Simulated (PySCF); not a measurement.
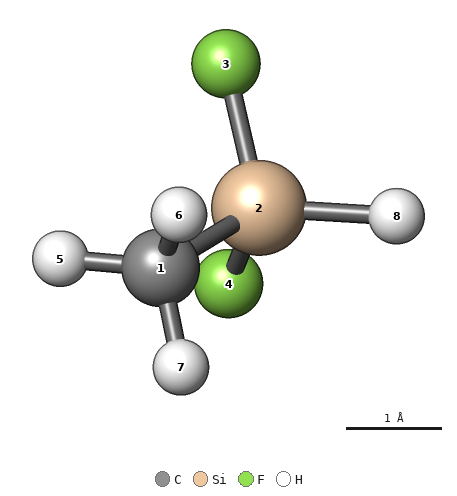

Fig. 1: The input geometry (ball-and-stick view, seen at a tilt; atoms are numbered from 1 in the order of the input). Bond lengths as drawn: C–H 1.09 Å, C–Si 1.84 Å, F–Si 1.59 Å and H–Si 1.48 Å.

Single-point calculation of CH₄F₂Si

CH₄F₂Si, multiplicity 3, SMILES C[SiH](F)F, computed with HF/3-21G, UHF (PySCF 2.14.0).

The geometry is that of the parent species in another charge or spin state. The geometry comes from this level: PBE0-D4/def2-TZVP.

Input (run.py)
```python
from pyscf import gto

mol = gto.Mole()
mol.atom = '''
C     -0.387100     0.881700    -0.174700
Si     0.329300    -0.775200     0.180600
F      1.916300    -0.678300     0.226700
F     -0.035400    -1.783900    -0.994000
H     -0.013400     1.269000    -1.125400
H     -0.122700     1.591000     0.613300
H     -1.476800     0.824400    -0.231400
H     -0.118100    -1.385700     1.449000
'''
mol.max_memory = 1860
mol.verbose = 3
mol.basis = '3-21g'
mol.spin = 2
mol.build()

hf = mol.UHF()
hf.conv_tol = 1e-10
hf.kernel()
if not hf.converged:
    hf = hf.newton().run(hf.mo_coeff, hf.mo_occ)

e_final = hf.e_tot
print(f'total energy: {e_final:.8f} hartree')
```

Hardware: 1 thread of Arm Neoverse V2, 24 GiB of memory available, shared host.

Command:
```bash
OMP_NUM_THREADS=1 python run.py
```

The program's output
```
WARN: HOMO 0.123236548310413 >= LUMO -0.351646484117717

WARN: HOMO -0.0110628539414241 >= LUMO -0.240813622982002

WARN: HOMO -0.0257123604228022 >= LUMO -0.196192150655039

WARN: HOMO -0.025484209234369 >= LUMO -0.170356057178712

WARN: HOMO -0.0281393032598869 >= LUMO -0.168195743761202

WARN: HOMO -0.0283356259394107 >= LUMO -0.164564490128194

WARN: HOMO -0.0287606110225651 >= LUMO -0.163627755502486

WARN: HOMO -0.0286777047517646 >= LUMO -0.164043454829888

WARN: HOMO -0.0317462599051419 >= LUMO -0.165559367355633

WARN: HOMO -0.0275092919473652 >= LUMO -0.169405960647105

WARN: HOMO -0.0268306013416106 >= LUMO -0.170165904221959

WARN: HOMO -0.0271457897381904 >= LUMO -0.170059996773172

WARN: HOMO -0.0288336960822191 >= LUMO -0.169490215522401

WARN: HOMO -0.031371670285556 >= LUMO -0.167877346495479

WARN: HOMO -0.031319538996823 >= LUMO -0.166861453565819

WARN: HOMO -0.0292659453182198 >= LUMO -0.167037304984015

WARN: HOMO -0.0296483500449316 >= LUMO -0.166472124386307

WARN: HOMO -0.0299211853879964 >= LUMO -0.166136403857707

WARN: HOMO -0.0293072711665792 >= LUMO -0.166174120623188

WARN: HOMO -0.0295393205545986 >= LUMO -0.166149840126278

WARN: HOMO -0.0296380336386219 >= LUMO -0.166147709755592

WARN: HOMO -0.0296273762464034 >= LUMO -0.166238047100307

WARN: HOMO -0.029633906160643 >= LUMO -0.1662961368108

WARN: HOMO -0.0296091453961678 >= LUMO -0.166347465580801

WARN: HOMO -0.0296128966015221 >= LUMO -0.166340803118766

WARN: HOMO -0.0296183772245637 >= LUMO -0.166339294399048

WARN: HOMO -0.0296217560315437 >= LUMO -0.166334233812837

WARN: HOMO -0.0296192753473044 >= LUMO -0.166321547887048

WARN: HOMO -0.0296199776616897 >= LUMO -0.166312846905525

WARN: HOMO -0.029613778476568 >= LUMO -0.166308507734446

WARN: HOMO -0.0296127931294734 >= LUMO -0.166304886226135

WARN: HOMO -0.0296122328272812 >= LUMO -0.166297706462372

WARN: HOMO -0.0296106305583317 >= LUMO -0.166287236682972

WARN: HOMO -0.0296104075387609 >= LUMO -0.16628594225371

WARN: HOMO -0.0296101453828062 >= LUMO -0.166285940206441

WARN: HOMO -0.029612237782322 >= LUMO -0.166280521168077

WARN: HOMO -0.0296133600973558 >= LUMO -0.166277926822024

WARN: HOMO -0.0296134943337201 >= LUMO -0.16627577982994

WARN: HOMO -0.0296135980567689 >= LUMO -0.166275738523479

WARN: HOMO -0.0296132409100291 >= LUMO -0.166276241655991

WARN: HOMO -0.0296129585621721 >= LUMO -0.166273970546231

WARN: HOMO -0.0296131297038347 >= LUMO -0.166273609791752

WARN: HOMO -0.0296122216421359 >= LUMO -0.166275493769538

WARN: HOMO -0.0296117765383963 >= LUMO -0.166275388534062

WARN: HOMO -0.0296128437915675 >= LUMO -0.166274873589136

WARN: HOMO -0.0296132325107052 >= LUMO -0.16627038881315

WARN: HOMO -0.0296131843463669 >= LUMO -0.166270824663208

WARN: HOMO -0.0296123532220554 >= LUMO -0.166271568667641

WARN: HOMO -0.0296124519948782 >= LUMO -0.166271452727123

WARN: HOMO -0.029612771422074 >= LUMO -0.166272568426776

SCF not converged.
SCF energy = -524.89572065013 after 50 cycles  <S^2> = 2.0416308  2S+1 = 3.0276267

WARN: HOMO -0.0296129906063194 >= LUMO -0.166269666254791

WARN: HOMO -0.029610949883266367 > LUMO -0.16629203448164329 was found in the canonicalized orbitals.

converged SCF energy = -524.89572063716  <S^2> = 2.0416206  2S+1 = 3.0276199
total energy: -524.89572064 hartree
```

Results in brief

- outcome: converged
- total energy: −524.895721 hartree
- basis functions: 48
- ⟨S²⟩: 2.042
- dipole moment: 7.05 D
- wall time: 1.1 s
- peak memory: 0.12 GiB
